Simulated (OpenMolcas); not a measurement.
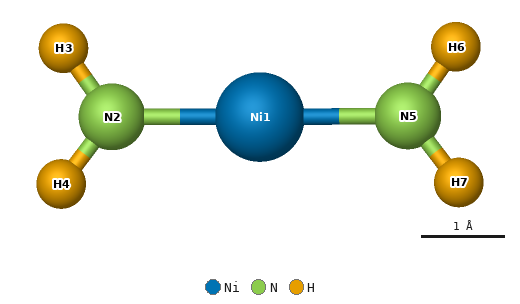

*The structure (ball-and-stick view, seen on its broad side; atoms are numbered from 1 in the order of the input). Sticks mark near contacts.*

Single-point calculation of NiN₂H₄ (part 1 of 4)

The run: single-point calculation of NiN₂H₄ (Ni(NH2)2), SMILES [NH2][Ni][NH2]. Method and program: CASPT2/ANO-RCC-VDZP, DKH2 (OpenMolcas 26.06).

The geometry is that of the parent species in another charge or spin state. The geometry comes from this level: GFN2-xTB.

## Input file
```
&GATEWAY
  Coord
  7
  bohr
  Ni    -0.02672073    -0.00839038     0.00011338
  N      0.00780457    -0.05535008     3.39149148
  H      1.21004833     0.95535104     4.51226914
  H     -1.13400575    -1.09658917     4.54528266
  N     -0.03511111     0.05414065    -3.39152927
  H      1.16125560     1.10053870    -4.48611533
  H     -1.18328981    -0.94968186    -4.57151206
  Basis=ANO-RCC-VDZP
  Group=NoSym
  RICD

&SEWARD

&RASSCF
  FileOrb=$CurrDir/step2.RasOrb
  Spin=1
  Nactel=8 0 0
  Inactive=19
  Ras2=5
  OrbListing=Few

&CASPT2
  IPEA=0
  Imaginary=0.1
```

Hardware: 1 thread of Arm Neoverse V2, 24 GiB of memory available, shared host.

Launch command:
```bash
export MOLCAS_MEM=1860
pymolcas step7.input > step7.log
```

## Log
```
--- Start Module: gateway ---

                                              &GATEWAY

                       available to each process: 1.9 GB of memory, 1 thread

++    Symmetry information:
      ---------------------

                    Character Table for C1

                             E
                    a        1  x, y, xy, Rz, z, xz, Ry, yz, Rx, I
--

++    Basis set information:
      ----------------------

      Basis set label: NI.ANO-RCC...5S4P2D1F.

      Electronic valence basis set:
      ------------------
      Associated Effective Charge  28.000000 au
      Associated Actual Charge     28.000000 au
      Nuclear Model: Point charge

      Shell  nPrim  nBasis  Cartesian Spherical Contaminant
         s      21       5        X
         p      15       4        X
         d      10       2                 X
         f       6       1                 X

      Basis set label: N.ANO-RCC...3S2P1D.

      Electronic valence basis set:
      ------------------
      Associated Effective Charge   7.000000 au
      Associated Actual Charge      7.000000 au
      Nuclear Model: Point charge

      Shell  nPrim  nBasis  Cartesian Spherical Contaminant
         s      14       3        X
         p       9       2        X
         d       4       1                 X

      Basis set label: H.ANO-RCC...2S1P.

      Electronic valence basis set:
      ------------------
      Associated Effective Charge   1.000000 au
      Associated Actual Charge      1.000000 au
      Nuclear Model: Point charge

      Shell  nPrim  nBasis  Cartesian Spherical Contaminant
         s       8       2        X
         p       4       1        X

      Basis set label: N.ANO-RCC...3S2P1D.

      Electronic valence basis set:
      ------------------
      Associated Effective Charge   7.000000 au
      Associated Actual Charge      7.000000 au
      Nuclear Model: Point charge

      Shell  nPrim  nBasis  Cartesian Spherical Contaminant
         s      14       3        X
         p       9       2        X
         d       4       1                 X

      Basis set label: H.ANO-RCC...2S1P.

      Electronic valence basis set:
      ------------------
      Associated Effective Charge   1.000000 au
      Associated Actual Charge      1.000000 au
      Nuclear Model: Point charge

      Shell  nPrim  nBasis  Cartesian Spherical Contaminant
         s       8       2        X
         p       4       1        X
--

++    Molecular structure info:
      -------------------------

                    ************************************************
                    **** Cartesian Coordinates / bohr, angstrom ****
                    ************************************************

     Center  Label                x              y              z                     x              y              z
        1      NI1             -0.026721      -0.008390       0.000113             -0.014140      -0.004440       0.000060
        2      N2               0.007805      -0.055350       3.391491              0.004130      -0.029290       1.794700
        3      H3               1.210048       0.955351       4.512269              0.640330       0.505550       2.387790
        4      H4              -1.134006      -1.096589       4.545283             -0.600090      -0.580290       2.405260
        5      N5              -0.035111       0.054141      -3.391529             -0.018580       0.028650      -1.794720
        6      H6               1.161256       1.100539      -4.486115              0.614510       0.582380      -2.373950
        7      H7              -1.183290      -0.949682      -4.571512             -0.626170      -0.502550      -2.419140

                    ***************************************
                    *    InterNuclear Distances / bohr    *
                    ***************************************

               1 NI1           2 N2            3 H3            4 H4            5 N5            6 H6
    1 NI1      0.000000
    2 N2       3.391879        0.000000
    3 H3       4.776813        1.929521        0.000000
    4 H4       4.803001        1.928508        3.115468        0.000000
    5 N5       3.392229        6.784040        8.051871        8.094735        0.000000
    6 H6       4.771505        8.045074        8.999688        9.574014        1.929860        0.000000
    7 H7       4.808684        8.101109        9.585004        9.118111        1.928298        3.115701

               7 H7
    7 H7       0.000000

                    *******************************************
                    *    InterNuclear Distances / angstrom    *
                    *******************************************

               1 NI1           2 N2            3 H3            4 H4            5 N5            6 H6
    1 NI1      0.000000
    2 N2       1.794905        0.000000
    3 H3       2.527781        1.021058        0.000000
    4 H4       2.541639        1.020523        1.648634        0.000000
    5 N5       1.795090        3.589959        4.260867        4.283549        0.000000
    6 H6       2.524972        4.257270        4.762430        5.066350        1.021238        0.000000
    7 H7       2.544646        4.286922        5.072166        4.825097        1.020411        1.648758

               7 H7
    7 H7       0.000000

                    **************************************
                    *    Valence Bond Angles / degree    *
                    **************************************
                          Atom centers                 Phi
                      3 H3       2 N2       4 H4       107.71
                      6 H6       5 N5       7 H7       107.72
--

            Nuclear Potential Energy            165.22407504 au

--- Stop Module: gateway /rc=_RC_ALL_IS_WELL_ ---
--- Module gateway spent 2 seconds ---

--- Start Module: seward ---

                                              &SEWARD

                       available to each process: 1.9 GB of memory, 1 thread

               SEWARD will generate:
                  Multipole Moment integrals up to order  2
                  Kinetic Energy integrals
                  Nuclear Attraction integrals (point charge)
                  One-Electron Hamiltonian integrals
                  Velocity integrals
                  Relativistic Douglas-Kroll-Hess integrals:
                    - Parametrization         : EXP
                    - DKH order of Hamiltonian: 2
                    - DKH order of Properties : 0
                         - multipole moment operators
                         - electric potential operators
                         - contact operators
                  Orbital angular momentum around ( -0.0209  -0.0055   0.0001 )
                  Velocity quadrupole around ( -0.0209  -0.0055   0.0001 )
                  Atomic mean-field integrals
                  RI decomposed two-electron repulsion integrals stored Cholesky style
                   - acCD auxiliary basis
                   - CD Threshold:   1.00E-04

                   Integrals are discarded if absolute value <: 1.00E-14
                   Integral cutoff threshold is set to       <: 1.00E-16

            Nuclear Potential Energy            165.22407504 au

      Basis set specifications :
      Symmetry species         a
      Basis functions           82

--- Stop Module: seward /rc=_RC_ALL_IS_WELL_ ---
--- Module seward spent 2 seconds ---

--- Start Module: rasscf ---

                                              &RASSCF

                       available to each process: 1.9 GB of memory, 1 thread

      Header of the ONEINT file:
      --------------------------

      OrdInt status: non-squared

      Cartesian coordinates in angstrom:
      -----------------------------------------------------
      No.  Label        X            Y            Z
      -----------------------------------------------------
       1   NI1       -0.01414000  -0.00444000   0.00006000
       2   N2         0.00413000  -0.02929000   1.79470000
       3   H3         0.64033000   0.50555000   2.38779000
       4   H4        -0.60009000  -0.58029000   2.40526000
       5   N5        -0.01858000   0.02865000  -1.79472000
       6   H6         0.61451000   0.58238000  -2.37395000
       7   H7        -0.62617000  -0.50255000  -2.41914000
      -----------------------------------------------------
      Nuclear repulsion energy =  165.22407504

++    Wave function specifications:
      -----------------------------

      Number of closed shell electrons          38
      Number of electrons in active shells       8
      Max number of holes in RAS1 space          0
      Max nr of electrons in RAS3 space          0
      Number of inactive orbitals               19
      Number of active orbitals                  5
      Number of secondary orbitals              58
      Spin quantum number                      0.0
      State symmetry                             1
--

++    Orbital specifications:
      -----------------------

      Symmetry species                           1
                                                 a
      Frozen orbitals                            0
      Inactive orbitals                         19
      Active orbitals                            5
      RAS1 orbitals                              0
      RAS2 orbitals                              5
      RAS3 orbitals                              0
      Secondary orbitals                        58
      Deleted orbitals                           0
      Number of basis functions                 82
--

++    CI expansion specifications:
      ----------------------------

      Number of CSFs                            15
      Number of spin combinations               15
      Number of determinants                    25
      Number of root(s) required                 1
      Root chosen for geometry opt.              1
      CI root used                               1

      highest root included in the CI            1
      max. size of the explicit Hamiltonian     15
--

++    Optimization specifications:
      ----------------------------

      RASSCF algorithm: LK RI/DF
      Maximum number of macro iterations       200
      Maximum number of SX iterations          100
      Threshold for RASSCF energy            1.000E-08
      Threshold for max MO rotation          1.000E-01
      Threshold for max BLB element          1.000E-04
      Level shift parameter                  5.000E-01
      Make Quasi-Newton update
--

      The MO-coefficients are taken from the file:
      step2.RasOrb
      Title: RASSCF average (pseudo-natural) orbitals

      Total molecular charge    0.00

      ************************************************************************************************************************
      *                                            Wave function control section                                             *
      ************************************************************************************************************************

                                         RASSCF iterations: Energy and convergence statistics
                                         ----------------------------------------------------

          iter iter root      energy       change     param      element    value   shift minimum  type update hh:mm:ss
 Nr of preliminary CI iterations:   1
      Total energies have been shifted. Add                -1000.00 au
        1   1    8    1  -630.33252335    0.00E+00   4.12E-02    9  82 1  9.51E-02*  0.50   0.00    SX    NO    0:00:00
        2   1    8    1  -630.33946955   -6.95E-03*  1.00E-02    9  82 1  1.32E-02*  0.44   0.00    SX    NO    0:00:00
        3   1    9    1  -630.34018371   -7.14E-04*  7.54E-03    9  82 1  9.85E-03*  0.42   0.00    SX    NO    0:00:00
        4   1    8    1  -630.34043350   -2.50E-04*  1.72E-03    9  82 1  5.59E-03*  0.39   0.00    SX    NO    0:00:00
        5   1    8    1  -630.34052612   -9.26E-05*  4.32E-03   11  68 1 -4.72E-03*  0.38   1.01    QN   YES    0:00:00
        6   1    8    1  -630.34059369   -6.76E-05*  1.15E-03   22  50 1 -1.44E-03*  0.37   1.14    QN   YES    0:00:00
        7   1    7    1  -630.34059886   -5.17E-06*  6.87E-04   11  76 1 -1.29E-03*  0.37   1.16    QN   YES    0:00:00
        8   1    7    1  -630.34060012   -1.26E-06*  3.79E-04   11  68 1  4.01E-04*  0.36   0.79    QN   YES    0:00:00
        9   1    7    1  -630.34060043   -3.19E-07*  1.16E-04   11  76 1 -6.10E-04*  0.36   0.94    QN   YES    0:00:00
       10   1    6    1  -630.34060054   -1.03E-07*  6.25E-05   11  68 1 -6.48E-05   0.36   1.30    QN   YES    0:00:00
       11   1    6    1  -630.34060054   -1.57E-09  -7.31E-05    8  24 1  2.93E-05   0.36   0.33    QN   YES    0:00:00
      Convergence after 11 iterations
       12   1    6    1  -630.34060054   -3.72E-09  -7.31E-05    8  24 1  2.81E-05   0.36   0.33    QN   YES    0:00:00

      ************************************************************************************************************************
                                                      Wave function printout:
                       occupation of active orbitals, and spin coupling of open shells (u,d: Spin up or down)
      ************************************************************************************************************************

      Note: transformation to natural orbitals
      has been made, which may change the order of the CSFs.

      printout of CI-coefficients larger than  0.05 for root  1
      energy=   -1630.340601
      conf/sym  11111     Coeff  Weight
             1  22220  -0.88307 0.77982
             4  22202   0.32435 0.10520
             6  22022   0.16764 0.02810
            13  20222  -0.17766 0.03156
            15  02222   0.23518 0.05531

      Natural orbitals and occupation numbers for root  1
      sym 1:   1.889380   1.936871   1.943791   1.789595   0.440363

      ************************************************************************************************************************
      *                                                    Final results                                                     *
      ************************************************************************************************************************

++    Final optimization conditions:
      ------------------------------

      Average CI energy                           -1630.34060054
      RASSCF energy for state  1                  -1630.34060054
      Super-CI energy                                -0.00000000
      RASSCF energy change                           -0.00000000
      Max change in MO coefficients               7.222E-05
      Max non-diagonal density matrix element    -7.311E-05
      Maximum BLB matrix element                  2.815E-05
      (orbital pair   8,  24 in symmetry   1)
      Norm of electronic gradient            5.633E-05
--

      Final state energy(ies):
      ------------------------

::    RASSCF root number  1 Total energy:  -1630.34060054

++    Molecular orbitals:
      -------------------

      Pseudonatural active orbitals and approximate occupation numbers

      Molecular orbitals for symmetry species 1: a

      Orbital                 1         2         3         4         5         6         7         8         9        10
      Energy          -308.7511  -38.6144  -33.0855  -33.0832  -33.0608  -15.5181  -15.5181   -4.9798   -3.3131   -3.3104
      Occ. No.           2.0000    2.0000    2.0000    2.0000    2.0000    2.0000    2.0000    2.0000    2.0000    2.0000
```

Timing: the OpenMolcas run behind this (7 atoms in its input) took 9 s (wall time) on one thread of Arm Neoverse V2. The machine was shared, so the time is rough.
